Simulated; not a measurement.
A series of calculations on Si2H7Cl

Part 1: Relaxation

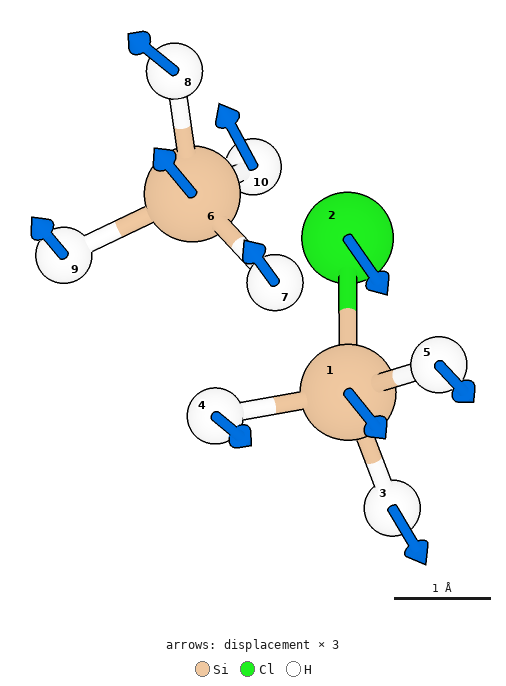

This is a relaxation of Si2H7Cl. The starting structure is drawn; blue arrows show the displacements, 3 times their true length. The two geometries are superimposed by the best rigid fit.

The picture is a ball-and-stick view, seen from a free direction.

The run was meant to prepare an end point of a later path (reaction) calculation, from a guessed geometry; whether the relaxed structure still is that end point isn't judged here.

Theory: RKS PBE-D4/def2-SVP. (no spin polarisation; force threshold 0.03 eV/Å; at most 50 steps)

Question: What happened in the run?

Answer: The largest moves after the best rigid fit, 0.32 Å, are those of Cl2, H8 and H10. Largest moves by element: H 0.32 Å, Cl 0.32 Å, Si 0.29 Å. Among the contacts that change: Si1–Si6 3.431 → 4.013 Å, Si1–Cl2 2.113 → 2.082 Å, Si6–H10 1.477 → 1.503 Å. The energy falls by 2.97 kcal/mol in 5 geometry steps. The largest force component goes from 0.75 to 0.0027 eV/Å.

Limits of the set-up: the start holds two separate molecules, 2.6 Å apart at their closest, whose relative position is a soft coordinate.

Part 2: Relaxation

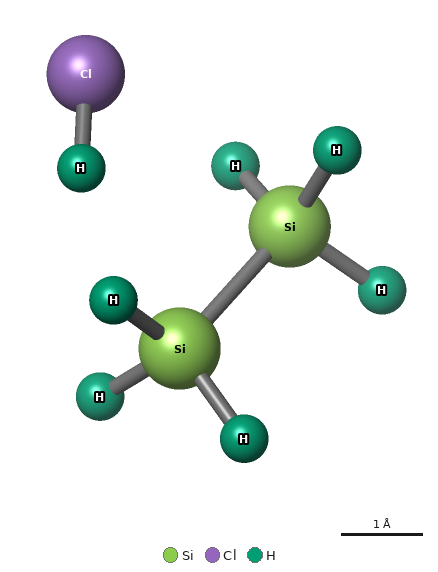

Si2H7Cl, before the relaxation. The picture is a ball-and-stick view, seen at a tilt.

The run was meant to prepare an end point of a later path (reaction) calculation, from a guessed geometry; whether the relaxed structure still is that end point isn't judged here.

Theory: RKS PBE-D4/def2-SVP.

Input file:
```yaml
crystal:
  periodic: [false, false, false]
  atoms:
    - { symbol: Si, position_ang: [-0.44149, 0.044139, -0.366273] }
    - { symbol: Cl, position_ang: [0.347911, -0.40012, 2.845442] }
    - { symbol: H, position_ang: [0.550807, 1.060611, 0.116767] }
    - { symbol: H, position_ang: [-0.700061, 0.312564, -1.832149] }
    - { symbol: H, position_ang: [0.110282, -1.352372, -0.257091] }
    - { symbol: Si, position_ang: [-2.441471, 0.214725, 0.669904] }
    - { symbol: H, position_ang: [-3.54353, -0.323441, -0.204818] }
    - { symbol: H, position_ang: [-2.506543, -0.589542, 1.9555] }
    - { symbol: H, position_ang: [-2.77027, 1.636487, 1.038893] }
    - { symbol: H, position_ang: [-0.972036, -0.603052, 2.728125] }
basis:
  gaussian: { orbitals: def2-SVP }
hamiltonian:
  xc: pbe
  dispersion: d4
relax:
  f_tol: 0.03
  max_steps: 50
```

Command:
```bash
dft run input.yaml --threads 2 --pin off --max-ram 3072MiB --backend cpu --events-out ev --progress --plain --runs-dir out
```

Predict the outcome.

After 7 accepted moves (8 points after the start) the energy has fallen by 10.2 kJ/mol. Largest force component: 1.1 eV/Å at the start, 0.029 eV/Å at the end. The line search rejected the trial step at point 2 of the run, counted from 0. The largest move after the best rigid fit is that of Cl2, 0.27 Å. Largest moves by element: Cl 0.27 Å, H 0.22 Å, Si 0.11 Å. Some distances before and after: Si1–Si6 2.259 → 2.356 Å, Cl2–H10 1.341 → 1.303 Å, Si1–H4 1.513 → 1.507 Å, Si6–H8 1.518 → 1.514 Å.

Final geometry:

```xyz
10

Si   -0.4329    0.0381   -0.4738
Cl    0.3766   -0.3304    3.1014
H     0.5708    1.0029    0.0864
H    -0.6680    0.3674   -1.9251
H     0.0910   -1.3689   -0.3816
Si   -2.4997    0.2123    0.6447
H    -3.6219   -0.2919   -0.2224
H    -2.5169   -0.6222    1.9075
H    -2.7903    1.6347    1.0406
H    -0.8751   -0.6420    2.9167
```

The end point in the same view:

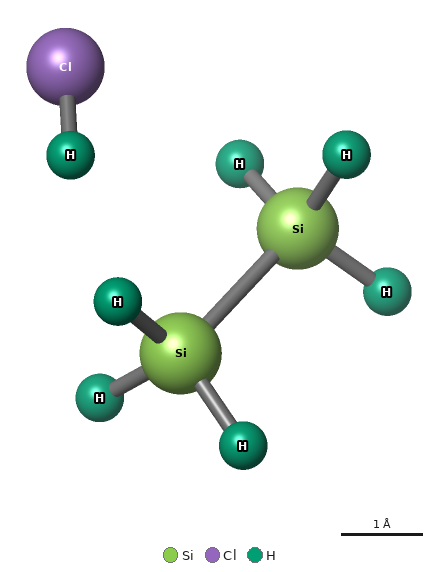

Part 3: Path

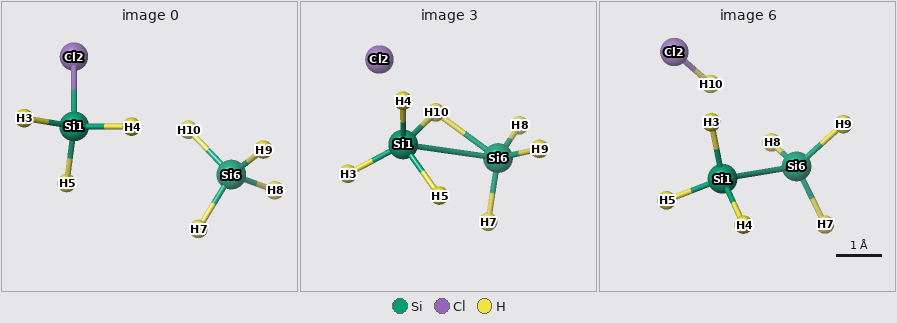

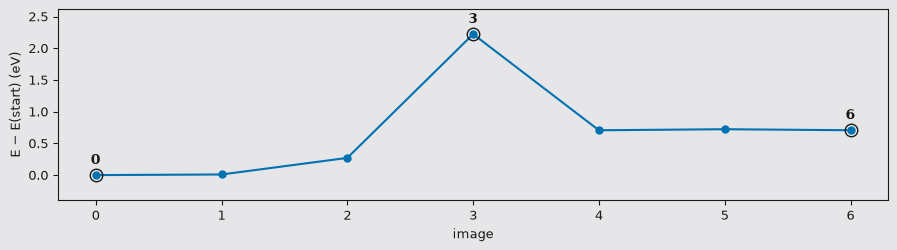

A search for the minimum-energy path of Si2H7Cl, made up at the start of SiH3Cl and SiH4 by the nudged elastic band. Images are numbered from 0 (start) to 6 (end). A ball-and-stick model, seen from a free direction.

These are results of RKS PBE-D4/def2-SVP, not measurements. Settings: 5 movable images; climbing image; force threshold 0.05 eV/Å; iteration limit 60; starting path through a guess of the saddle point.

> Describe the mechanism and the energy profile.

The path has more than one stage, and so few images may leave a stage unresolved. Breaking: Si1–Cl2 (2.08 → 2.54 at the top → 3.68 Å), Si6–H10 (1.50 → 1.75 at the top → 2.92 Å). Forming: Cl2–H10 (3.15 → 1.76 at the top → 1.30 Å), Si1–Si6 (4.01 → 2.60 at the top → 2.36 Å). The highest point, image 3, lies 2.22 eV above the start and 1.52 eV above the end; the end is at +0.71 eV relative to the start. The band converged in 22 iterations. The largest component of the band force went from 5.4 to 0.046 eV/Å. The climbing image converged on the top of the path. Its vibrational analysis gives one imaginary mode (753i cm⁻¹), as a transition state must have.

Limits of the set-up: the start holds two separate molecules, 3.0 Å apart at their closest, whose relative position is a soft coordinate.

Cost: 2.6 min on 2 threads of Arm Neoverse V1, with other jobs on the host, peak memory 0.13 GiB.
